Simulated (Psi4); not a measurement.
**BLYP/def2-TZVP (density fitting) run of C3F6 (hexafluoropropylene)**

Aim: the vertical ionisation energy of C3F6 (hexafluoropropylene) at BLYP/def2-TZVP (density fitting), from 2 runs. 

Program for the calculation: Psi4 1.11.

## (1) Starting point

The species is C3F6 (9 atoms), meant as a singlet with charge 0. SMILES: `FC(F)=C(F)C(F)(F)F`. Geometry: relaxed at PBE0-D4/def2-TZVP.

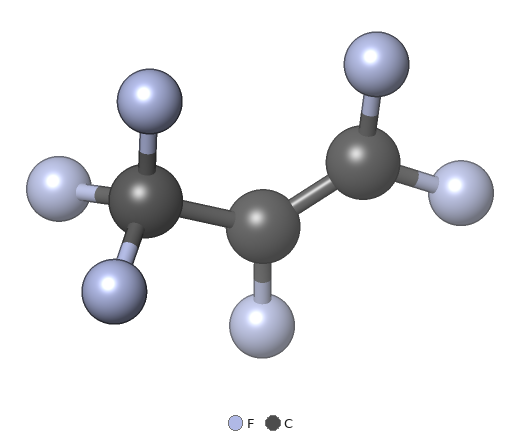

The structure, seen from a chosen angle (fluorine light blue, carbon dark grey).

## (2) Energy and gradient at BLYP/def2-TZVP (density fitting)

input.json reads:

```json
{
  "schema_name": "qcschema_input",
  "schema_version": 1,
  "molecule": {
    "schema_name": "qcschema_molecule",
    "schema_version": 2,
    "symbols": ["F", "C", "F", "C", "F", "C", "F", "F", "F"],
    "geometry": [3.82389861, -0.51236144, 1.12108002, 2.47888604, -0.15089463, -0.90412057, 3.87051815, -0.06659395, -2.93444232, -0.0131147, 0.10958522, -0.97313337, -1.14727163, 0.47037173, -3.18885614, -1.80614354, 0.04860376, 1.21178688, -3.49644686, -1.80308218, 0.91710299, -3.09486117, 2.21430548, 1.35827845, -0.6154838, -0.30993398, 3.39228516],
    "molecular_charge": 0,
    "molecular_multiplicity": 1,
    "fix_symmetry": "c1"
  },
  "driver": "gradient",
  "model": {
    "method": "blyp",
    "basis": "def2-TZVP"
  },
  "keywords": {
    "puream": true,
    "e_convergence": 1e-09,
    "d_convergence": 1e-08,
    "scf_type": "df",
    "dft_radial_points": 99,
    "dft_spherical_points": 590,
    "scf_properties": ["DIPOLE", "LOWDIN_CHARGES", "WIBERG_LOWDIN_INDICES"]
  }
}
```

Run with:

```sh
psi4 --qcschema input.json -n 1 --memory 2200MB
```

stdout:

```text
[...]
  Running in c1 symmetry.
[...]
  Nuclear repulsion =  512.614790003591224
[...]
  Multiplicity = 1
[...]
  Nalpha       = 36
  Nbeta        = 36
[...]
    Number of basis functions: 279
[...]
   @DF-RKS iter   1:  -713.34497859255987    1.80208e-01   2.85862e-03 ADIIS/DIIS
[...]
   @DF-RKS iter  13:  -713.57169284026600   -7.95808e-12   2.57107e-09 DIIS
[...]
    Orbital Energies [Eh]
    ---------------------
    Doubly Occupied:
       1A    -24.360814     2A    -24.359215     3A    -24.337697
       4A    -24.334002     5A    -24.330624     6A    -24.330614
       7A    -10.176627     8A    -10.108723     9A    -10.029492
      10A     -1.231676    11A     -1.225590    12A     -1.170237
      13A     -1.159593    14A     -1.143303    15A     -1.137254
      16A     -0.761488    17A     -0.671515    18A     -0.609967
      19A     -0.576419    20A     -0.567162    21A     -0.552390
      22A     -0.544807    23A     -0.520561    24A     -0.505378
      25A     -0.440380    26A     -0.431194    27A     -0.424409
      28A     -0.422068    29A     -0.420660    30A     -0.413674
      31A     -0.405375    32A     -0.384156    33A     -0.382547
      34A     -0.365221    35A     -0.349367    36A     -0.247903
[...]
  @DF-RKS Final Energy:  -713.57169284026600
   => Energetics <=
    Nuclear Repulsion Energy =            512.6147900035912244
    One-Electron Energy =               -2008.7443935570663598
    Two-Electron Energy =                 861.6218299694496636
    DFT Exchange-Correlation Energy =     -79.0639192562405810
    Empirical Dispersion Energy =           0.0000000000000000
    VV10 Nonlocal Energy =                  0.0000000000000000
    Total Energy =                       -713.5716928402659960
[...]
 Multipole Moments:
 ------------------------------------------------------------------------------------
     Multipole            Electronic (a.u.)      Nuclear  (a.u.)        Total (a.u.)
 ------------------------------------------------------------------------------------
 L = 1.  Multiply by 2.5417464519 to convert [e a0] to [Debye]
 Dipole X            :          0.1787341            0.2371042            0.4158383
 Dipole Y            :         -0.0368803            0.0026219           -0.0342583
 Dipole Z            :          0.1689310           -0.2391986           -0.0702676
 Magnitude           :                                                    0.4231225
[...]
  -Total Gradient:
     Atom            X                  Y                   Z
    ------   -----------------  -----------------  -----------------
       1       -0.014586425960     0.003904908490    -0.021852954225
       2        0.009098142941    -0.000908123864    -0.000142681244
       3       -0.014939014476    -0.000964975187     0.022342155176
       4        0.000942452303     0.001206334604    -0.011762713838
       5        0.010693871610    -0.003425121246     0.021122743280
       6       -0.011509443853    -0.000266860646     0.012814683068
       7        0.018657212676     0.020454813118     0.003218619791
       8        0.014217874207    -0.023907408062    -0.001654677069
       9       -0.012602793388     0.003907093602    -0.024064796854
[...]
```

Run time: 62 s. Hardware: 1 thread of AMD EPYC 7R43 (Zen 3), shared host; peak memory 1.5 GiB.

## (3) The doublet cation at the same level

c3f6.xyz reads:

```xyz
9
C3F6
F      2.023520    -0.271130     0.593250
C      1.311770    -0.079850    -0.478440
F      2.048190    -0.035240    -1.552840
C     -0.006940     0.057990    -0.514960
F     -0.607110     0.248910    -1.687470
C     -0.955770     0.025720     0.641250
F     -1.850240    -0.954150     0.485310
F     -1.637730     1.171760     0.718770
F     -0.325700    -0.164010     1.795120
```

run.py reads:

```python
import psi4

psi4.set_memory('2200 MB')
psi4.set_num_threads(1)
psi4.set_output_file('c3f6.out', False)

with open('c3f6.xyz') as f:
    atoms = ''.join(f.readlines()[2:])
mol = psi4.geometry('1 2\n' + atoms + 'symmetry c1\nno_reorient\nno_com')

psi4.set_options({
    'reference': 'uks',
    'puream': True,
    'e_convergence': 1e-09,
    'd_convergence': 1e-08,
    'scf_type': 'df',
    'dft_radial_points': 99,
    'dft_spherical_points': 590,
    'maxiter': 100,
})

e_tot, wfn = psi4.gradient("blyp/def2-TZVP", return_wfn=True)
psi4.oeprop(wfn, "QUADRUPOLE", "MAYER_INDICES", "MULLIKEN_CHARGES")
print('gradient / Eh bohr^-1')
print(e_tot.np.round(6))
print(f'energy = {wfn.energy():.10f} Eh')
```

Run with:

```sh
python run.py
```

c3f6.out:

```text
[...]
  Running in c1 symmetry.
[...]
  Nuclear repulsion =  512.614789638362709
[...]
  Multiplicity = 2
[...]
  Nalpha       = 36
  Nbeta        = 35
[...]
    Number of basis functions: 279
[...]
   @DF-UKS iter   1:  -713.06982039707316    4.55367e-01   2.22189e-03 DIIS/ADIIS
[...]
   @DF-UKS iter  17:  -713.19136002225332   -2.59206e-11   5.08787e-09 DIIS
[...]
   @S^2 Observed:                7.514260426E-01
[...]
    Orbital Energies [Eh]
    ---------------------
    Alpha Occupied:
       1A    -24.638222     2A    -24.634714     3A    -24.627210
       4A    -24.539135     5A    -24.537460     6A    -24.537423
       7A    -10.424461     8A    -10.398972     9A    -10.352527
      10A     -1.496436    11A     -1.449179    12A     -1.435826
      13A     -1.427524    14A     -1.345374    15A     -1.340412
      16A     -1.063506    17A     -0.921594    18A     -0.862746
      19A     -0.830378    20A     -0.811609    21A     -0.789699
      22A     -0.778862    23A     -0.752713    24A     -0.749503
      25A     -0.715624    26A     -0.691091    27A     -0.687400
      28A     -0.667414    29A     -0.657245    30A     -0.621927
      31A     -0.621767    32A     -0.589613    33A     -0.587268
      34A     -0.582614    35A     -0.562484    36A     -0.546633
[...]
  @DF-UKS Final Energy:  -713.19136002225332
   => Energetics <=
    Nuclear Repulsion Energy =            512.6147896383627085
    One-Electron Energy =               -1991.3017639672243604
    Two-Electron Energy =                 844.1293509256709058
    DFT Exchange-Correlation Energy =     -78.6337366190625886
    Empirical Dispersion Energy =           0.0000000000000000
    VV10 Nonlocal Energy =                  0.0000000000000000
    Total Energy =                       -713.1913600222533205
  UHF NO Occupations:
  HONO-2 :   34  A 1.9997824
  HONO-1 :   35  A 1.9997801
[...]
  -Total Gradient:
     Atom            X                  Y                   Z
    ------   -----------------  -----------------  -----------------
       1        0.017728587540    -0.002870732403     0.009650946982
       2       -0.124880310777     0.012147237963     0.004715251711
       3        0.014912682553    -0.000626126325    -0.007996203559
       4        0.096052167444    -0.013548791100     0.034501965444
       5       -0.018156751473     0.003846555574    -0.018092807761
       6        0.030440687896     0.000622801989    -0.033648618431
       7        0.001413560856     0.013853255679     0.012094522405
       8       -0.001576426516    -0.016114587143     0.008783926231
       9       -0.015960950111     0.002691092699    -0.009990292415
[...]
 Multipole Moments:
 ------------------------------------------------------------------------------------
     Multipole            Electronic (a.u.)      Nuclear  (a.u.)        Total (a.u.)
 ------------------------------------------------------------------------------------
 L = 1.  Multiply by 2.5417464519 to convert [e a0] to [Debye]
 Dipole X            :          3.1396867           -1.9790535            1.1606332
 Dipole Y            :         -0.0076266           -0.0218830           -0.0295096
 Dipole Z            :         -2.7902759            1.9962311           -0.7940448
 Magnitude           :                                                    1.4065729
 L = 2.  Multiply by 1.3450342976 to convert [e a0^2] to [Debye ang]
 Quadrupole XX       :       -560.5840852          534.3564465          -26.2276387
 Quadrupole XY       :         30.4975415          -30.8096268           -0.3120853
[...]
  Mulliken Charges: (a.u.)
   Center  Symbol    Alpha    Beta     Spin     Total
       1     F     4.52396  4.43494  0.08902  0.04109
       2     C     2.88645  2.64643  0.24002  0.46711
       3     F     4.52617  4.43955  0.08662  0.03428
       4     C     3.09885  2.70178  0.39708  0.19937
       5     F     4.55713  4.41986  0.13728  0.02301
       6     C     2.76488  2.77903 -0.01416  0.45609
       7     F     4.54800  4.51839  0.02962 -0.06639
       8     F     4.54796  4.51847  0.02948 -0.06643
       9     F     4.54659  4.54155  0.00504 -0.08813
   Total alpha = 36.00000, Total beta = 35.00000, Total charge =  1.00000
[...]
```

The script printed:

```text
gradient / Eh bohr^-1
[[ 0.017729 -0.002871  0.009651]
 [-0.12488   0.012147  0.004715]
 [ 0.014913 -0.000626 -0.007996]
 [ 0.096052 -0.013549  0.034502]
 [-0.018157  0.003847 -0.018093]
 [ 0.030441  0.000623 -0.033649]
 [ 0.001414  0.013853  0.012095]
 [-0.001576 -0.016115  0.008784]
 [-0.015961  0.002691 -0.00999 ]]
energy = -713.1913600223 Eh
```

Run time: 2.2 min. Hardware: 1 thread of AMD EPYC 7R43 (Zen 3), shared host; peak memory 1.5 GiB.

## (4) What came out

Level: BLYP/def2-TZVP (density fitting).

| quantity | value |
| --- | --- |
| singlet C3F6: total energy | -713.57169 Eh |
| singlet C3F6: dipole moment | 1.08 D |
| singlet C3F6: HOMO energy | -6.75 eV |
| singlet C3F6: LUMO energy | -1.35 eV |
| singlet C3F6: HOMO–LUMO gap | 5.39 eV |
| singlet C3F6: largest force on an atom | 1.433 eV/Å |
| doublet cation: total energy | -713.19136 Eh |
| doublet cation: HOMO energy (highest over α and β) | -14.87 eV |
| doublet cation: LUMO energy (lowest over α and β) | -13.91 eV |
| doublet cation: ⟨S²⟩ | 0.751 |
| doublet cation: largest force on an atom | 6.456 eV/Å |
| vertical ionisation energy (to the doublet cation) | 10.349 eV |

The vertical ionisation energy comes to 10.35 eV (239 kcal/mol). The largest force (singlet C3F6) is 1.43 eV/Å: the shape isn't a stationary point for this species at this level. The negative HOMO energy of the first species, 6.75 eV, lies 3.60 eV below that difference.
